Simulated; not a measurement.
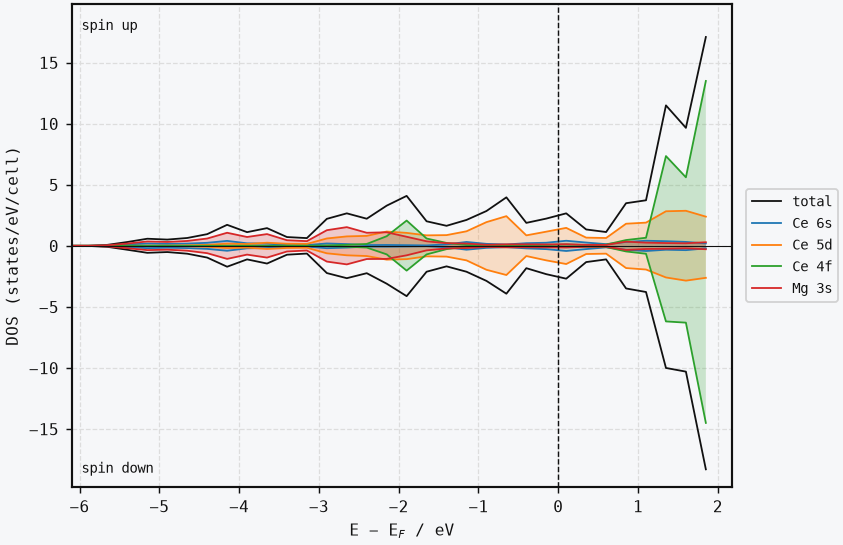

Density of states. Energies are counted from the Fermi level. The partial curves are projected on Löwdin-orthogonalised atomic shells. Spin-down states are drawn negative.

The material is CeMg₃, space group P1, 8 atoms in the cell, a distorted cell.

Computed with an electronic-structure code: DFT with PBE, PAW plane waves, Ueff = 3.06 eV on Ce f, spin-polarised, 2×4×4 k mesh, Methfessel-Paxton smearing of 0.011 eV.

> Metal or insulator, and how many states lie at the Fermi level?

It is a metal. The density of states at the Fermi level is about 4.9 per eV and cell (mean within 0.25 eV), or 0.62 per atom.

> What carries the states at the Fermi level?

By projected weight, the states within 0.3 eV of the Fermi level are Ce 5d (70 %) and Ce 6s (20 %); the projections cover about 75 % of the total there.

> How spin-polarised are the states at the Fermi level?

At the Fermi level spin up gives about 2.4 and spin down about 2.5 states per eV, a polarisation (up − down)/(up + down) of about 0.0.

The run may have settled in a state above the lowest, so this need not be the ground state.

The run behind this (8 atoms in its input) took 4.2 min on one thread (processor not recorded). The program was a development build.
